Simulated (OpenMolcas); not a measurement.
## Excited-state calculation, with input and output: Si$_{2}$NH$_{5}$F (part 1 of 4)

System: Si$_{2}$NH$_{5}$F, multiplicity 2.
Method: CASPT2/ANO-RCC-VDZ, DKH2 (OpenMolcas 26.06).

Some settings of this run were made unusual or wrong on purpose. The geometry comes from this level: PBE0-D4/def2-TZVP.

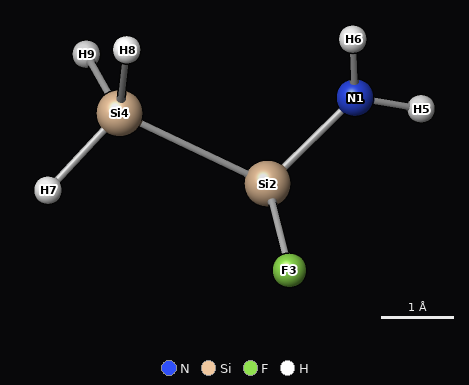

The input geometry (ball-and-stick view, seen at a tilt; atoms are numbered from 1 in the order of the input).

### Input file
```
>>> EXPORT MOLCAS_PRINT=2

&GATEWAY
  BASISSET
  N.ANO-RCC-VDZ....
  N1 -0.977000 1.372900 -0.683600 angstrom
  End of Basis
  BASISSET
  Si.ANO-RCC-VDZ....
  Si2 -0.847900 -0.322400 -0.578100 angstrom
  Si4 0.823900 -0.883000 0.969100 angstrom
  End of Basis
  BASISSET
  F.ANO-RCC-VDZ....
  F3 -0.495500 -1.010700 -1.997200 angstrom
  End of Basis
  BASISSET
  H.ANO-RCC-VDZ....
  H5 -1.742300 1.833700 -1.147400 angstrom
  H6 -0.198200 1.993200 -0.528800 angstrom
  H7 1.132000 -2.331800 0.856500 angstrom
  H8 2.078500 -0.103500 0.756900 angstrom
  H9 0.315000 -0.594800 2.335600 angstrom
  End of Basis
  RICD

&SEWARD
  RELATIVISTIC=R02E00

&RASSCF
  FILEORB=$CurrDir/step2.RasOrb
  SPIN=2
  NACTEL=3 0 0
  INACTIVE=23
  RAS2=3
  CIROOT=4 4 1
  ORBLISTING=Nothing

&CASPT2
  MULTISTATE=all
  IPEA=3
```

Run on 1 thread of Intel Xeon @ 2.50GHz (Skylake/Cascade Lake), 160 GiB of memory available, shared host.

Launch command:
```bash
export MOLCAS_MEM=1860
pymolcas step17.inp > step17.log
```

### The program's output
```
--- Start Module: gateway ---

                                              &GATEWAY

                       available to each process: 1.9 GB of memory, 1 thread

++    Symmetry information:
      ---------------------

                    Character Table for C1

                             E
                    a        1  x, y, xy, Rz, z, xz, Ry, yz, Rx, I
--

++    Basis set information:
      ----------------------

      Basis set label: N.ANO-RCC...3S2P.

      Electronic valence basis set:
      ------------------
      Associated Effective Charge   7.000000 au
      Associated Actual Charge      7.000000 au
      Nuclear Model: Point charge

      Shell  nPrim  nBasis  Cartesian Spherical Contaminant
         s      14       3        X
         p       9       2        X

      Basis set label: SI.ANO-RCC...4S3P.

      Electronic valence basis set:
      ------------------
      Associated Effective Charge  14.000000 au
      Associated Actual Charge     14.000000 au
      Nuclear Model: Point charge

      Shell  nPrim  nBasis  Cartesian Spherical Contaminant
         s      17       4        X
         p      12       3        X

      Basis set label: F.ANO-RCC...3S2P.

      Electronic valence basis set:
      ------------------
      Associated Effective Charge   9.000000 au
      Associated Actual Charge      9.000000 au
      Nuclear Model: Point charge

      Shell  nPrim  nBasis  Cartesian Spherical Contaminant
         s      14       3        X
         p       9       2        X

      Basis set label: H.ANO-RCC...2S.

      Electronic valence basis set:
      ------------------
      Associated Effective Charge   1.000000 au
      Associated Actual Charge      1.000000 au
      Nuclear Model: Point charge

      Shell  nPrim  nBasis  Cartesian Spherical Contaminant
         s       8       2        X
--

++    Molecular structure info:
      -------------------------

                    ************************************************
                    **** Cartesian Coordinates / bohr, angstrom ****
                    ************************************************

     Center  Label                x              y              z                     x              y              z
        1      N1              -1.846262       2.594405      -1.291817             -0.977000       1.372900      -0.683600
        2      SI2             -1.602299      -0.609248      -1.092451             -0.847900      -0.322400      -0.578100
        3      SI4              1.556945      -1.668628       1.831334              0.823900      -0.883000       0.969100
        4      F3              -0.936359      -1.909946      -3.774161             -0.495500      -1.010700      -1.997200
        5      H5              -3.292470       3.465191      -2.168272             -1.742300       1.833700      -1.147400
        6      H6              -0.374544       3.766602      -0.999287             -0.198200       1.993200      -0.528800
        7      H7               2.139170      -4.406463       1.618550              1.132000      -2.331800       0.856500
        8      H8               3.927796      -0.195587       1.430334              2.078500      -0.103500       0.756900
        9      H9               0.595264      -1.124009       4.413644              0.315000      -0.594800       2.335600

                    ***************************************
                    *    InterNuclear Distances / bohr    *
                    ***************************************

               1 N1            2 SI2           3 SI4           4 F3            5 H5            6 H6
    1 N1       0.000000
    2 SI2      3.219108        0.000000
    3 SI4      6.285646        4.433015        0.000000
    4 F3       5.222943        3.053991        6.139737        0.000000
    5 H5       1.902093        4.540387        8.116019        6.084590        0.000000
    6 H6       1.904094        4.545781        6.425324        6.343403        3.157795        0.000000
    7 H7       8.565399        5.980549        2.807134        6.691249       10.286188        8.942641
    8 H8       6.966628        6.092413        2.819855        7.327059        8.859091        6.333413
    9 H9       7.234635        5.950743        2.808873        8.366823        8.916100        7.359241

               7 H7            8 H8            9 H9
    7 H7       0.000000
    8 H8       4.578874        0.000000
    9 H9       4.579378        4.568138        0.000000

                    *******************************************
                    *    InterNuclear Distances / angstrom    *
                    *******************************************

               1 N1            2 SI2           3 SI4           4 F3            5 H5            6 H6
    1 N1       0.000000
    2 SI2      1.703479        0.000000
    3 SI4      3.326221        2.345851        0.000000
    4 F3       2.763863        1.616103        3.249009        0.000000
    5 H5       1.006544        2.402670        4.294812        3.219826        0.000000
    6 H6       1.007603        2.405524        3.400135        3.356784        1.671033        0.000000
    7 H7       4.532614        3.164770        1.485472        3.540857        5.443217        4.732242
    8 H8       3.686581        3.223966        1.492203        3.877313        4.688029        3.351498
    9 H9       3.828404        3.148998        1.486392        4.427532        4.718197        3.894343

               7 H7            8 H8            9 H9
    7 H7       0.000000
    8 H8       2.423036        0.000000
    9 H9       2.423302        2.417354        0.000000

                    **************************************
                    *    Valence Bond Angles / degree    *
                    **************************************
                          Atom centers                 Phi
                      5 H5       1 N1       6 H6       112.13
                      7 H7       3 SI4      8 H8       108.92
                      7 H7       3 SI4      9 H9       109.26
                      8 H8       3 SI4      9 H9       108.50
--

            Nuclear Potential Energy            214.47780449 au

--- Stop Module: gateway /rc=_RC_ALL_IS_WELL_ ---

--- Start Module: seward ---

                                              &SEWARD

                       available to each process: 1.9 GB of memory, 1 thread

               SEWARD will generate:
                  Multipole Moment integrals up to order  2
                  Kinetic Energy integrals
                  Nuclear Attraction integrals (point charge)
                  One-Electron Hamiltonian integrals
                  Velocity integrals
                  Relativistic Douglas-Kroll-Hess integrals:
                    - Parametrization         : EXP
                    - DKH order of Hamiltonian: 2
                    - DKH order of Properties : 0
                         - multipole moment operators
                         - electric potential operators
                         - contact operators
                  Orbital angular momentum around ( -0.4457  -0.6614  -0.6893 )
                  Velocity quadrupole around ( -0.4457  -0.6614  -0.6893 )
                  Atomic mean-field integrals
                  RI decomposed two-electron repulsion integrals stored Cholesky style
                   - acCD auxiliary basis
                   - CD Threshold:   1.00E-04

                   Integrals are discarded if absolute value <: 1.00E-14
                   Integral cutoff threshold is set to       <: 1.00E-16

            Nuclear Potential Energy            214.47780449 au

      Basis set specifications :
      Symmetry species         a
      Basis functions           54

--- Stop Module: seward /rc=_RC_ALL_IS_WELL_ ---
--- Module seward spent 1 second ---

--- Start Module: rasscf ---

                                              &RASSCF

                       available to each process: 1.9 GB of memory, 1 thread

      Header of the ONEINT file:
      --------------------------

      OrdInt status: non-squared

      Cartesian coordinates in angstrom:
      -----------------------------------------------------
      No.  Label        X            Y            Z
      -----------------------------------------------------
       1   N1        -0.97700000   1.37290000  -0.68360000
       2   SI2       -0.84790000  -0.32240000  -0.57810000
       3   SI4        0.82390000  -0.88300000   0.96910000
       4   F3        -0.49550000  -1.01070000  -1.99720000
       5   H5        -1.74230000   1.83370000  -1.14740000
       6   H6        -0.19820000   1.99320000  -0.52880000
       7   H7         1.13200000  -2.33180000   0.85650000
       8   H8         2.07850000  -0.10350000   0.75690000
       9   H9         0.31500000  -0.59480000   2.33560000
      -----------------------------------------------------
      Nuclear repulsion energy =  214.47780449

++    Wave function specifications:
      -----------------------------

      Number of closed shell electrons          46
      Number of electrons in active shells       3
      Max number of holes in RAS1 space          0
      Max nr of electrons in RAS3 space          0
      Number of inactive orbitals               23
      Number of active orbitals                  3
      Number of secondary orbitals              28
      Spin quantum number                      0.5
      State symmetry                             1
--

++    Orbital specifications:
      -----------------------

      Symmetry species                           1
                                                 a
      Frozen orbitals                            0
      Inactive orbitals                         23
      Active orbitals                            3
      RAS1 orbitals                              0
      RAS2 orbitals                              3
      RAS3 orbitals                              0
      Secondary orbitals                        28
      Deleted orbitals                           0
      Number of basis functions                 54
--

++    CI expansion specifications:
      ----------------------------

      Number of CSFs                             8
      Number of determinants                     9
      Number of root(s) required                 4
      Root chosen for geometry opt.              4
      CI roots used                              1     2     3     4
      weights                                0.250 0.250 0.250 0.250
      highest root included in the CI            4
      max. size of the explicit Hamiltonian      8
--

++    Optimization specifications:
      ----------------------------

      RASSCF algorithm: LK RI/DF
      Maximum number of macro iterations       200
      Maximum number of SX iterations          100
      Threshold for RASSCF energy            1.000E-08
      Threshold for max MO rotation          1.000E-01
      Threshold for max BLB element          1.000E-04
      Level shift parameter                  5.000E-01
      Make Quasi-Newton update
--

      The MO-coefficients are taken from the file:
      step2.RasOrb
      Title: RASSCF average (pseudo-natural) orbitals

      Total molecular charge    0.00

      ************************************************************************************************************************
      *                                            Wave function control section                                             *
      ************************************************************************************************************************

                                         RASSCF iterations: Energy and convergence statistics
                                         ----------------------------------------------------

          iter iter root      energy       change     param      element    value   shift minimum  type update hh:mm:ss
 Nr of preliminary CI iterations:   1
        1   1    3    0  -735.79062874    0.00E+00   1.05E-05   19  26 1  3.83E-06   0.29   0.00    SX    NO    0:00:00
        2   1    3    0  -735.79062874   -3.16E-10   6.89E-06   23  24 1  2.22E-06   0.29   0.00    SX    NO    0:00:00
        3   1    3    0  -735.79062874   -1.04E-10   4.68E-06   23  24 1  1.51E-06   0.29   0.00    SX    NO    0:00:00
        4   1    3    0  -735.79062874   -4.51E-11  -3.23E-06   23  24 1  1.02E-06   0.29   0.00    SX    NO    0:00:00
      Convergence after  4 iterations
        5   1    3    0  -735.79062874   -1.86E-11  -3.23E-06   23  24 1  7.02E-07   0.29   0.00    SX    NO    0:00:00

      ************************************************************************************************************************
                                                      Wave function printout:
                       occupation of active orbitals, and spin coupling of open shells (u,d: Spin up or down)
      ************************************************************************************************************************

      Note: transformation to natural orbitals
      has been made, which may change the order of the CSFs.

      printout of CI-coefficients larger than  0.05 for root  1
      energy=    -735.925343
      conf/sym  111     Coeff  Weight
             1  2u0   0.88609 0.78515
             2  u20  -0.46302 0.21439

      printout of CI-coefficients larger than  0.05 for root  2
      energy=    -735.782120
      conf/sym  111     Coeff  Weight
             1  2u0  -0.43601 0.19010
             2  u20  -0.84261 0.70999
             3  20u   0.20387 0.04156
             5  02u  -0.12217 0.01493
             6  uud   0.20758 0.04309

      printout of CI-coefficients larger than  0.05 for root  3
      energy=    -735.740766
      conf/sym  111     Coeff  Weight
             1  2u0  -0.12198 0.01488
             2  u20  -0.20892 0.04365
             3  20u  -0.85908 0.73801
             5  02u   0.45103 0.20343

      printout of CI-coefficients larger than  0.05 for root  4
      energy=    -735.714285
      conf/sym  111     Coeff  Weight
             1  2u0  -0.09686 0.00938
             2  u20  -0.17804 0.03170
             6  uud  -0.97812 0.95671

      Natural orbitals and occupation numbers for root  1
      sym 1:   1.999423   1.000000   0.000577

      Natural orbitals and occupation numbers for root  2
      sym 1:   1.014589   1.959353   0.026058

      Natural orbitals and occupation numbers for root  3
      sym 1:   1.564722   0.485173   0.950105

      Natural orbitals and occupation numbers for root  4
      sym 1:   1.001060   1.232118   0.766822

      ************************************************************************************************************************
      *                                                    Final results                                                     *
      ************************************************************************************************************************

++    Final optimization conditions:
      ------------------------------
```

Run time: the OpenMolcas run behind this (9 atoms in its input) took 6.6 s of wall time on one thread of Intel Xeon Platinum 8259CL (Skylake/Cascade Lake). The machine was shared, so the time is rough.
